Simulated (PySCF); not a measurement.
# C$_{3}$H$_{9}$BrSi$_{3}$ (SMILES C#C[SiH2][C@H]([SiH3])[SiH2]Br): what the fields show

The calculation's input:

```
{"job": {"kind": "uv", "xc": "CAM-B3LYP", "basis": "def2-SVPD", "nstates": 8, "ntriplets": 3}, "charge": 0, "multiplicity": 1}
C      1.935148    -1.373487     1.976712
C      1.705753    -1.091588     0.830653
Si     1.263122    -0.654648    -0.906472
C     -0.386669     0.316428    -0.878894
Si    -0.233206     2.013950    -0.014156
Si    -1.840769    -0.701240    -0.233611
Br    -1.776642    -0.859612     1.978846
H      2.132306    -1.620608     2.980131
H      1.072347    -1.896404    -1.673352
H      2.316302     0.171648    -1.504287
H     -0.625444     0.523671    -1.927860
H     -1.545707     2.670008    -0.038456
H      0.216007     1.832143     1.362395
H      0.724566     2.826937    -0.765629
H     -1.839099    -2.085013    -0.694871
H     -3.125614    -0.063245    -0.502559
```

Launched as:

```sh
OMP_NUM_THREADS=1 python probes_run.py task.json out
```

Geometry: GFN2-xTB.

The calculation used CAM-B3LYP/def2-SVPD, SCF density, gas phase (PySCF).

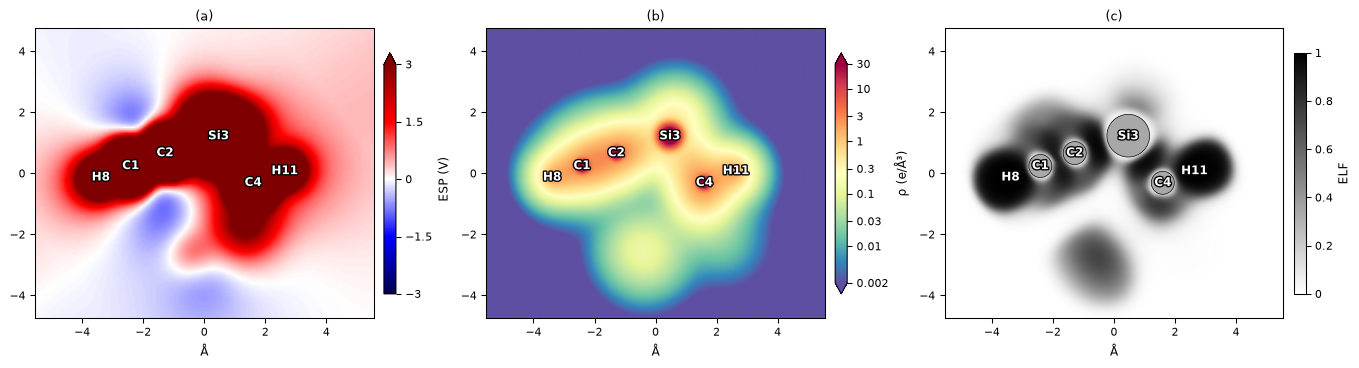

Figure 1. (a) molecular electrostatic potential; (b) total electron density; (c) electron localisation function on the plane of atoms C2, Si3 and C4. Grey discs cover the atomic cores in the ELF map.

Q: What do the fields say about this system?

A:
- The section cuts through C, Si and H sites.
- C–C (1.20 Å): ρ at the midpoint is about 2.8 e/Å³; the ELF peaks at about 0.85 between the atoms (a short, multiple covalent bond).
- C–Si (1.85 Å): the density is about 0.95 e/Å³ at the midpoint; the ELF peaks at about 1 between the atoms, as expected for a shared electron pair.
- C–H (1.05 Å): ρ is about 2.1 e/Å³ halfway; the ELF climbs to about 1 towards the hydrogen, as it does in any bond to H; a covalent bond by its length.
- C–Si (1.91 Å): ρ is about 0.88 e/Å³ halfway; the ELF peaks at about 0.95 between the atoms (localised, covalent bonding).
- In this plane, outside the dense part of the molecule, the potential is most negative (−0.9 V) near C1.

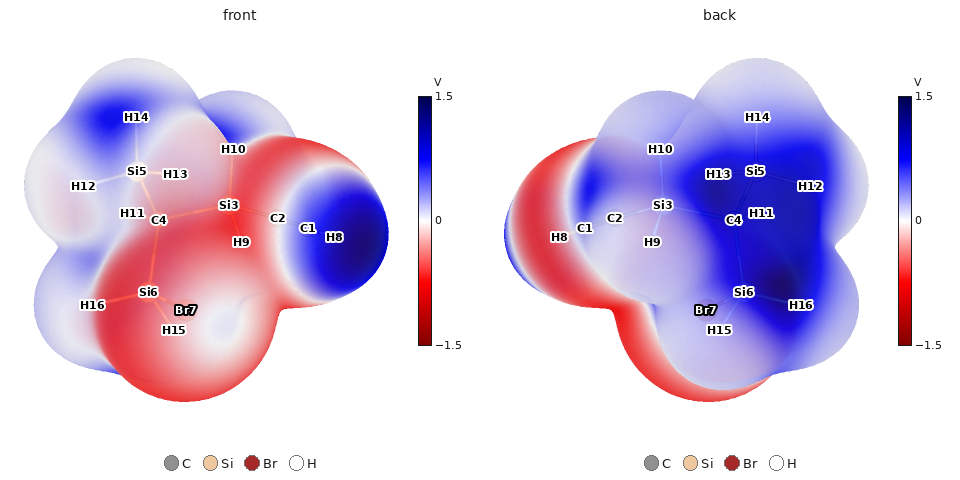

Figure 2. The molecular electrostatic potential painted on the density surface at 0.001 e/bohr³, seen from the front and from behind; the colour scale runs from red (negative) to blue (positive).

Q: Describe the electrostatic potential map.

A: The most negative region (about −0.7 V, or −16 kcal/mol for a unit charge) lies over C1, C2, Br7 and H13, the most positive (about +1.3 V, or +30 kcal/mol for a unit charge) over Si6 and H8.

Q: What dipole moment does the calculation give?

A: Its dipole moment is 1.62 D.

The TDDFT CAM-B3LYP/def2-SVPD run behind this (16 atoms in its input) needed 1.7 min of wall time on one thread of Arm Neoverse V1, with a peak memory of 1.1 GiB. The host was shared with other jobs.
